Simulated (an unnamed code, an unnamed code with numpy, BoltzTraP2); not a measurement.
## LuGaP2 (invented, CuAu-ordered zincblende type): hole mobility, acoustic against temperature, fitted and tested on a withheld row

System: LuGaP2 (invented, CuAu-ordered zincblende type), 1 Ga, 1 Lu and 2 P in the cell, space group P-4m2. Cell as run: a = 4.014, b = 4.014, c = 6.004 Å, angles 90.0, 90.0, 90.0°, 4 atoms. From the study “What limits the mobility in LuGaP2 (invented, CuAu-ordered zincblende type)”.

Method: DFT PBEsol, scalar-relativistic, plane waves, PAW (unnamed code). Settings shared by all rows: cutoff 420 eV. The relaxation-time mobilities include in-scattering, computed again from the inputs after a first pass without it. The continuum model cannot tell whether a carrier traps itself on a few atoms, as holes do in many halides and oxides. Two models stand side by side: the polaron model dresses the carrier and counts polar modes alone, while the relaxation-time model keeps the bare mass and adds acoustic and impurity scattering, so their mobilities need not agree. Hellwarth's formula also reads low where kT is well under the phonon energy, by about 3kT/2ħω. These are closed-form models on parabolic, isotropic bands, good for trends.

Models at n = N_ionised = 1e16 cm^-3; no intervalley or optical deformation scattering.

Computed values, one withheld:

```
temperature (K)  hole mobility, acoustic (cm²/Vs)
            100                              1200
            150                               652
            200                               423
            300                               231
            400                                 ?
            500                               107
            700                                65
```

Choose a law, fit it, and give the withheld hole mobility, acoustic (temperature = 400 K).

**Law.** Phonon-limited mobilities often follow a power of the temperature over a limited range, a straight line of ln μ against ln T. Only rows from 200 K up are used. In symbols, ln μ = c0 + c1 ln T, with hole mobility, acoustic in cm²/Vs.

**Fit.** Least squares on 4 rows: the means are 5.94195 for ln T and 5.08425 for ln μ; the sums about the means are Sxx = 0.916402 and Sxy = -1.37164. So c1 = Sxy/Sxx = -1.4968 and c0 = 5.08425 − c1 × 5.94195 = 13.978.

```
temperature (K)    ln T    ln μ  computed    fit  computed − fit
            200  5.2983  6.0474       423  423.1            -0.1
            300  5.7038  5.4424       231  230.6             0.4
            500  6.2146  4.6728       107  107.3            -0.3
            700  6.5511  4.1744        65   64.9             0.1
```

The exponent is c1 = -1.5, so μ goes as T^-1.5 over this range. This recovers the T^(−3/2) law that the deformation-potential formula has built in.

**Prediction.** At temperature = 400 K, ln T = 5.9915, the fit gives ln μ = 5.0099, so the law predicts 149.9 cm²/Vs. The computed value is 150 cm²/Vs, within one unit of its last digit of the prediction. The row lies between fitted rows, so this is an interpolation.

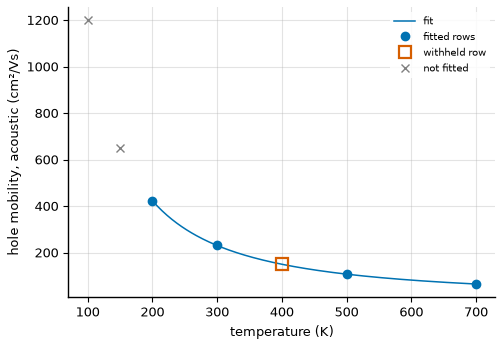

The rows, the fitted law and the withheld row.

Measured cost of this study's runs, whether or not they are used above (PBEsol, LuGaP2, 4 atoms), all on 2 threads of AMD EPYC 9R45 (Zen 5), shared host:

| program | run | k-mesh | cutoff | dense mesh | runs | wall time |
| --- | --- | --- | --- | --- | --- | --- |
| unnamed code | SCF | 4×4×4 | 420 eV | – | 1 | 1.2 s |
| unnamed code | cell relaxation | 6×6×4 | 420 eV | – | 1 | 8.7 s |
| unnamed code | cell relaxation | 10×10×6 | 420 eV | – | 3 | 15 to 34 s each |
| unnamed code | SCF, dense-mesh levels and bands, from a saved state | 10×10×6 | 420 eV | 14×14×10 | 1 | 12 s |
| unnamed code | SCF and states at listed k-points, from a saved state | 10×10×6 | 420 eV | – | 1 | 12 s |
| BoltzTraP2 | BoltzTraP2 interpolation and integration | – | – | 14×14×10 | 1 | 2.9 s |
| unnamed code | relaxation of atoms and states at listed k-points | 8×8×6 | 420 eV | – | 6 | 9 to 24 s each |
| unnamed code | SCF | 8×8×6 | 420 eV | – | 1 | 3 s |
| unnamed code | DFPT phonons | 10×10×6 | 420 eV | – | 1 | 2.9 min |

[Launcher and loader lines and one remark on files are left out of these logs.]

[Logs are printed without paths, hosts, clocks, repeated set-up lines and the standing remarks that a program may print on its own settings, such as how far it seeks lower states.]

[Hosts, paths, dates, database ids (printed as entryN), source tags and the programs' standing remarks are cut or masked in the printed files.]
